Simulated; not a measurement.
C2H6BrClSi

```xyz
11

C     0.5888   -0.1235   -0.8924
C    -0.5708   -0.0806    0.1089
Br    0.9976   -2.1277    2.2724
Cl    1.2239    1.3829    2.3502
Si   -0.0628   -0.1877    1.9063
H     1.2950    0.7021   -0.7147
H     0.2236   -0.0394   -1.9277
H     1.1510   -1.0665   -0.8083
H    -1.1479    0.8563    0.0049
H    -1.2828   -0.9058   -0.0713
H    -1.2066   -0.1198    2.8465
```

Geometry: B3LYP-D3(BJ)/def2-SVP.

Computed with an electronic-structure code, isolated molecule in a Gaussian basis; Kohn-Sham density functional theory, functional PBE0.

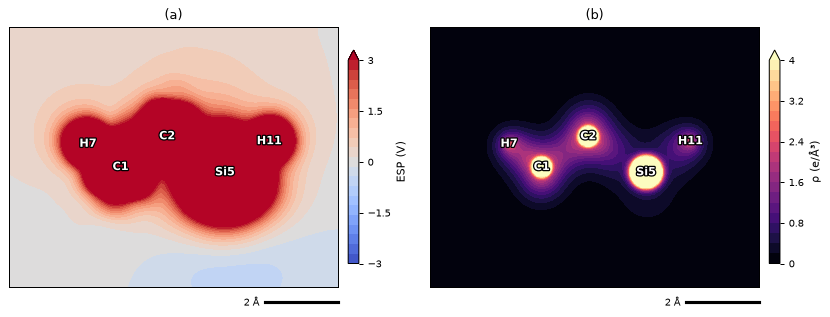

Figure 1. (a) electrostatic potential; (b) electron density on the plane of atoms C1, C2 and Si5.

Q: What does the map show?

A: Atoms in the plane: C, Si and H.
C–C (1.53 Å): ρ at the midpoint is about 1.6 e/Å³.
C–Si (1.87 Å): ρ at the midpoint is about 0.99 e/Å³.
C–H (1.10 Å): ρ at the midpoint is about 1.9 e/Å³.
Si–H (1.48 Å): the density is about 0.8 e/Å³ at the midpoint.
In this plane, outside the dense part of the molecule, the potential is most negative (−0.5 V) near Cl4, which lies off the plane.

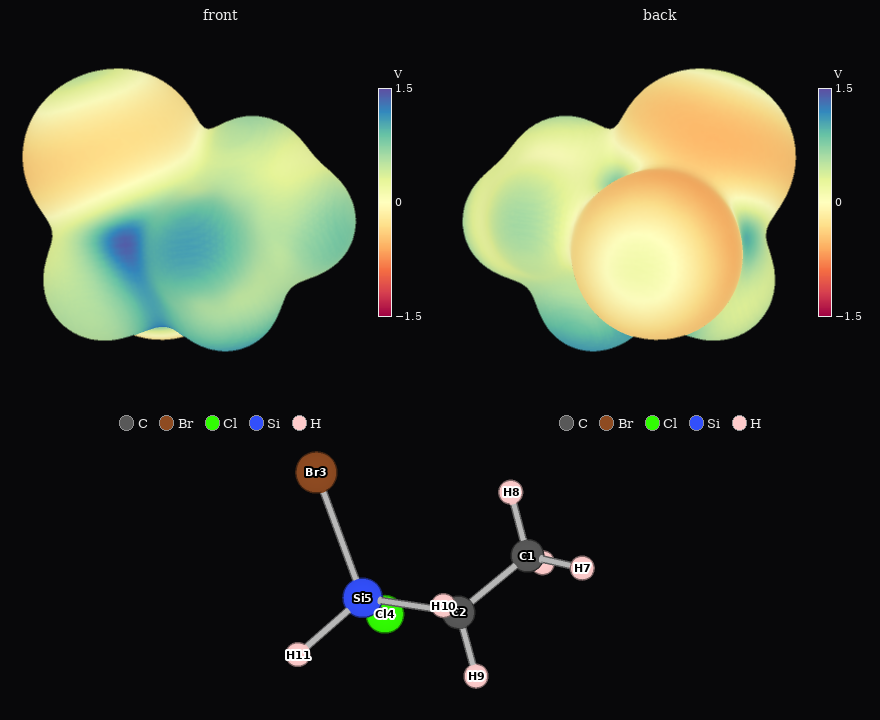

Figure 2. The electrostatic potential painted on the density surface at 0.002 e/bohr³, seen from the front and from behind; the colour scale runs from red (negative) to blue (positive). The bare structure is drawn below in the same view.

Q: Describe the electrostatic potential map.

A: The most negative region (about −0.6 V, or −14 kcal/mol for a unit charge) lies over Br3 and Cl4, the most positive (about +1.4 V, or +32 kcal/mol for a unit charge) over Si5. Br3 shows a σ-hole: about +0.5 V, or +12 kcal/mol for a unit charge at the tip opposite its bond, against about −0.4 V, or −9 kcal/mol for a unit charge on its flanks. Cl4 shows a σ-hole: about +0.1 V at the tip opposite its bond, against about −0.3 V, or −7 kcal/mol for a unit charge on its flanks.

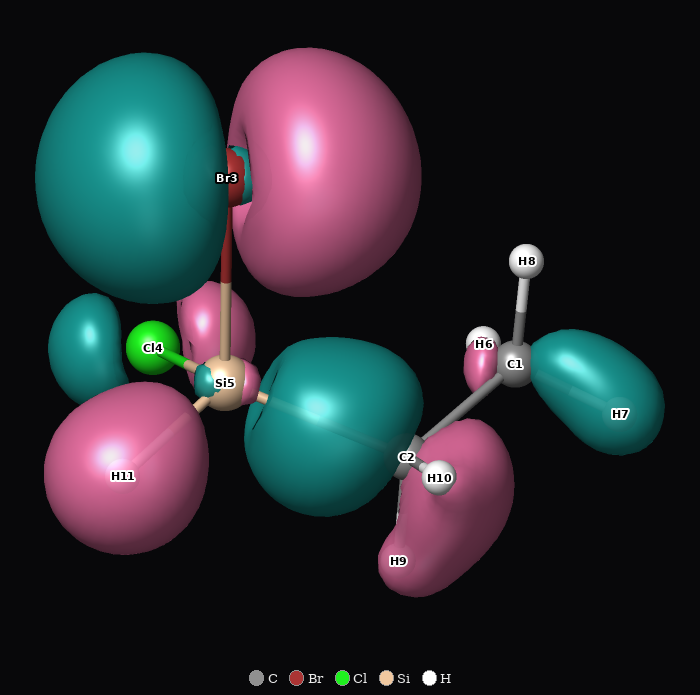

Figure 3. The HOMO at ±0.1 Å⁻³ᐟ² (teal and pink are the two phases), seen at a tilt.

Q: What is the character of this orbital?

A: It lies mainly on Br3 (about 60 %), C2 (about 10 %) and Si5 (about 10 %). Its energy is −8.44 eV.

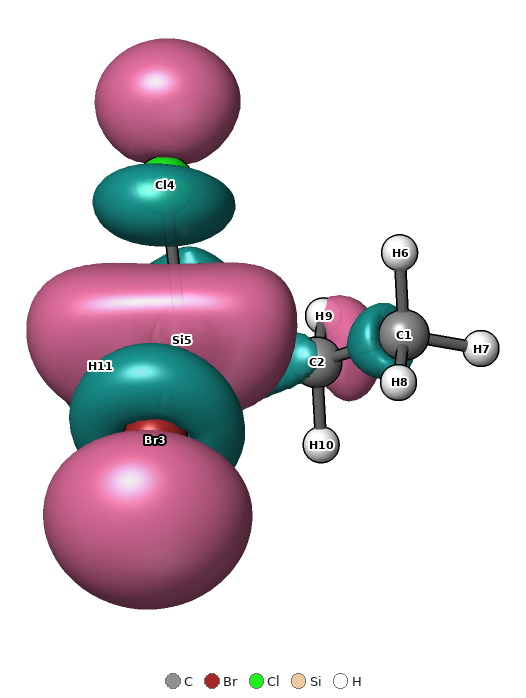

Figure 4. The LUMO at ±0.08 Å⁻³ᐟ² (teal and pink are the two phases), seen from one side.

Q: What is the character of this orbital?

A: By Hirshfeld shares it lies mainly on Br3 (about 35 %), Si5 (about 35 %) and Cl4 (about 15 %). Its energy is −0.36 eV.

Cost: the run behind this (11 atoms in its input) took 16 s on 2 threads of Intel Xeon at 2.5 GHz (Skylake/Cascade Lake). Launch command: `dft run input.yaml --threads 2 --pin off --max-ram 4350MiB --events-out events.jsonl --progress --plain --runs-dir runs`. The host was shared, so the time is rough. The program was a development build.
